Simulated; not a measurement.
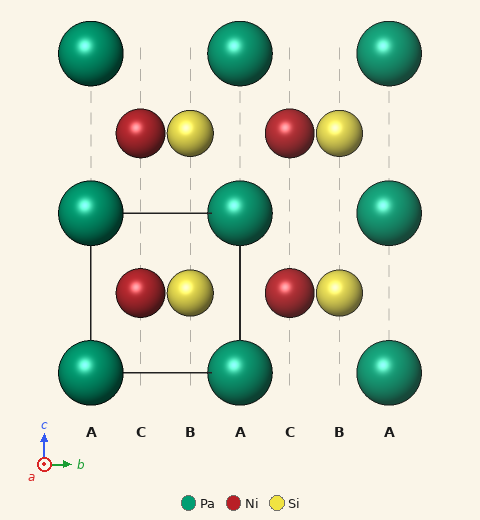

Projection along an edge of the hexagonal mesh, stacking direction c upwards. The dashed lines mark the three columns A (0, 0), B (1/3, 2/3) and C (2/3, 1/3). The sequence starts with the first layer at or above the cell's origin.

System PaSiNi; source of the atomic positions: the end point of a relaxation at fixed volume with DFT PBEsol, scalar-relativistic, plane waves, PAW; the starting structure was generated, so it need not be a known form of this composition.

Give the sequence of layers in one repeat, with element and column.

Pa(A) – Si(B)+Ni(C) (two layers in 3.70 Å).

Heights of the layers:

```csv
layer,atoms (column),height (Å),to next (Å)
1,Pa(A),0.00,1.85
2,Si(B)+Ni(C),1.85,1.85
```

Run time: the PBEsol fixed-volume relaxation behind this (3 atoms in its input) needed 16 s (wall time) on 4 threads (processor not recorded). The program was a development build.
